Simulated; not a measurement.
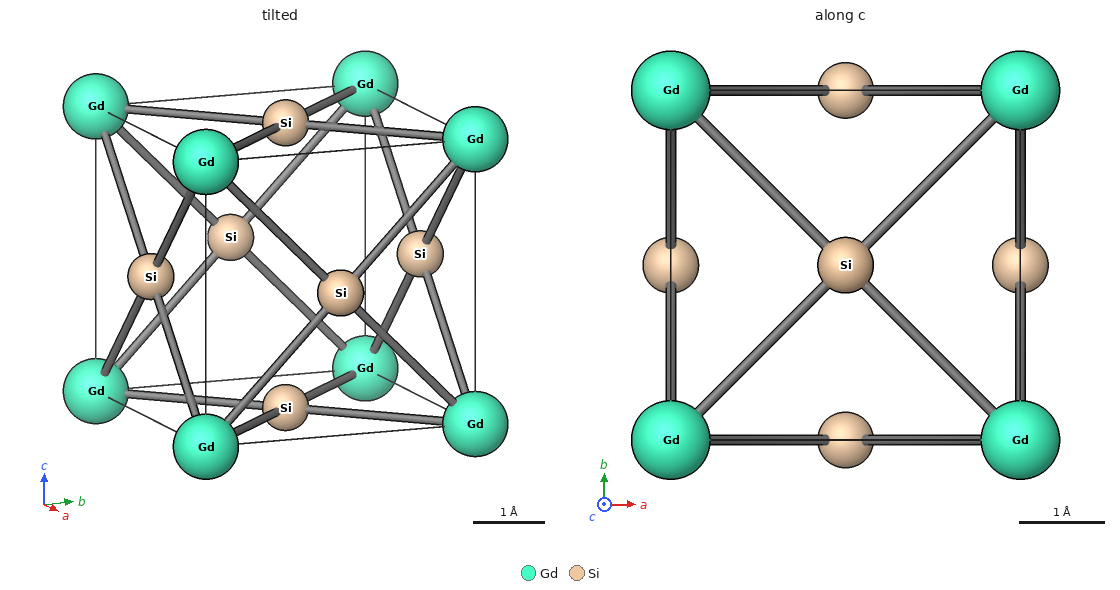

The crystal in a ball-and-stick representation, seen slightly off an axis and along the c axis. The frame is the conventional unit cell; atoms at its boundary are shown with their periodic copies.

GdSi₃, Cu₃Au (L1₂) type, space group Pm-3m (No. 221), a = 4.140 Å, b = 4.140 Å, c = 4.140 Å, α = 90.00°, β = 90.00°, γ = 90.00°. Source of the structure: a structure type filled with these elements by a generator (whether the compound takes this form wasn't checked). Earlier steps of the study may have refined or changed the cell and positions. A calculation with the program used it as input.

This one geometry was computed with an electronic-structure code (DFT, plane waves, PAW) at five levels of theory: LDA, r2SCAN, PBE, PBEsol and PBE with spin-orbit coupling.

Which level gives the highest pressure at this volume, and what does that say about its equilibrium volume?

Answer. Highest: r2SCAN (0.1 GPa), PBE (0.0 GPa) and PBE with spin-orbit coupling (-0.1 GPa), which points to the largest equilibrium volume. Lowest, with the smallest volume: LDA (-5.2 GPa). Levels within 0.5 GPa of each other can't be told apart.

How does the band gap change with the level of theory?

Answer. All levels give a metal.

Collect the results in a table.

Answer.
| level | cutoff (eV) | k-mesh of the run's cell | gap (eV) | pressure (GPa) | absolute moment (μB/atom) |
| --- | --- | --- | --- | --- | --- |
| LDA | 420 | 8×8×4 | metal | -5.2 | 1.76 |
| r2SCAN | 500 | 8×8×4 | metal | 0.1 | 1.84 |
| PBE | 420 | 8×8×4 | metal | 0.0 | 1.78 |
| PBEsol | 420 | 8×8×4 | metal | -3.5 | 1.77 |
| PBE with spin-orbit coupling | 420 | 8×8×4 | metal | -0.1 | 1.76 |

Gaps are taken on the k-mesh, the band path or extra points of each run.

Time and hardware: 5 timed runs behind this (inputs of 8 atoms) took 30 s to 6.4 min of wall time each (median 56 s), on 2 threads of Arm Neoverse V1. Among them: LDA single point, 30 s; PBEsol single point, 32 s; r2SCAN single point, 56 s; PBE single point with spin-orbit coupling, 6.4 min. Launch command: `dft run input.yaml --threads 2 --pin off --max-ram 2662MiB --backend cpu --events-out ev --progress --plain --runs-dir out`. This isn't a like-for-like benchmark. The hosts were shared, so the times are rough. The program was a development build.
